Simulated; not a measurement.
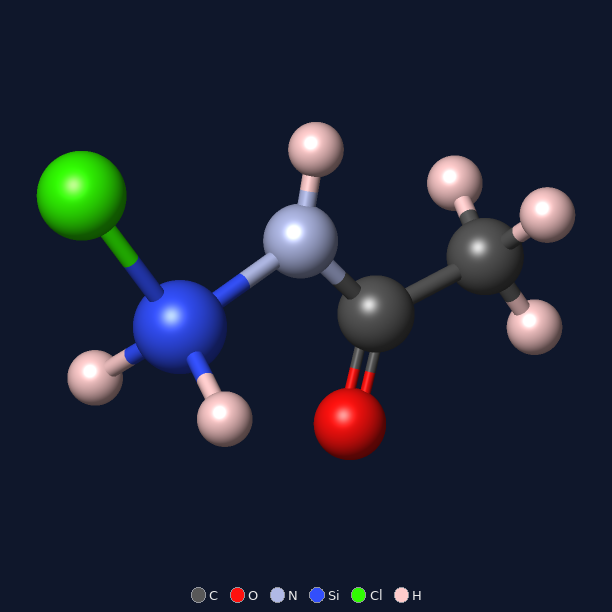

Simulated data, not a measurement (program: the program).

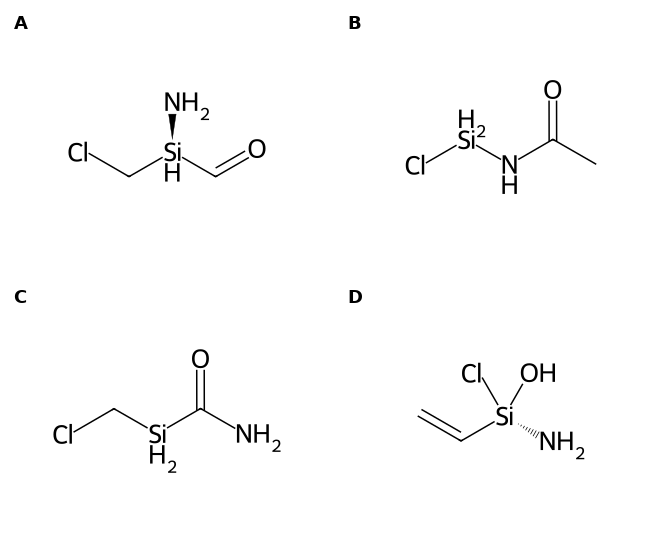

### The first picture shows one of the molecules drawn in the second. Which?

B, `CC(=O)N[SiH2]Cl`.

Cost: 4 timed runs behind this took 20 to 90 s of wall time each, on 2 threads of AMD EPYC 7R13, plus one NVIDIA H100 GPU for 3 of the runs. Shared hosts and GPUs; development build.
